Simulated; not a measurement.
# Transmission over the surface Brillouin zone: Al(111) / three layers of Pt(111) / Al(111)

Electrons pass Al(111) / three layers of Pt(111) / Al(111) along the stacking direction (PBE). Each point is one wave vector in the plane, which is kept on the way through; one spin is counted, at 0.01 eV from the Fermi level. The mesh has 30 × 30 points. All parts share one lattice in the plane, so those that would have another are stretched or squeezed there. The atoms stand where they were built, without relaxation. Spin–orbit coupling is left out.

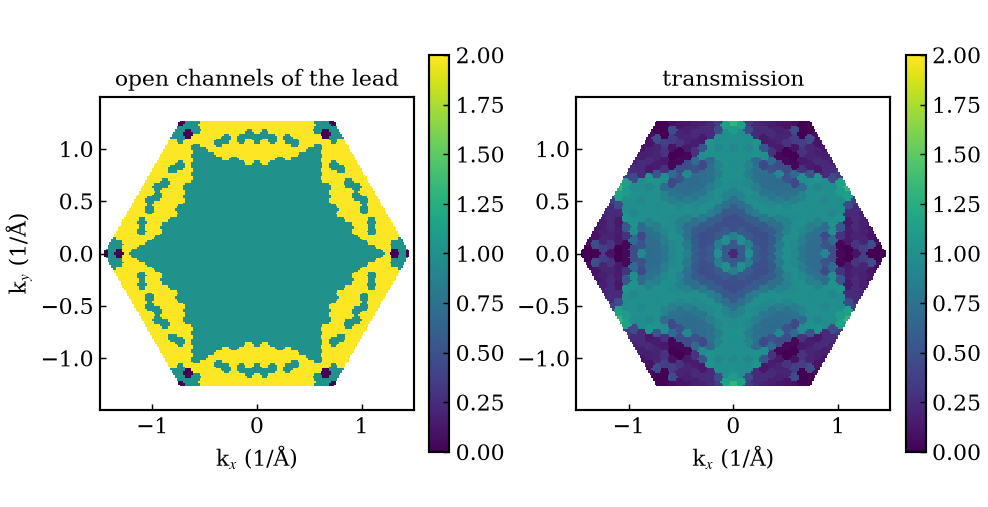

Averaged over the zone the lead offers 1.35 channels a cell and 0.62 passes, 46 %.

Values given without a source come from calculations.

Cost of the run (SCF and transmission, PBE, Al3Pt, 12 atoms, k-mesh 15×15×1, cutoff 420 eV): 60 s of wall time on 4 threads of Intel Xeon Platinum 8375C at 2.90GHz (Ice Lake), shared host.
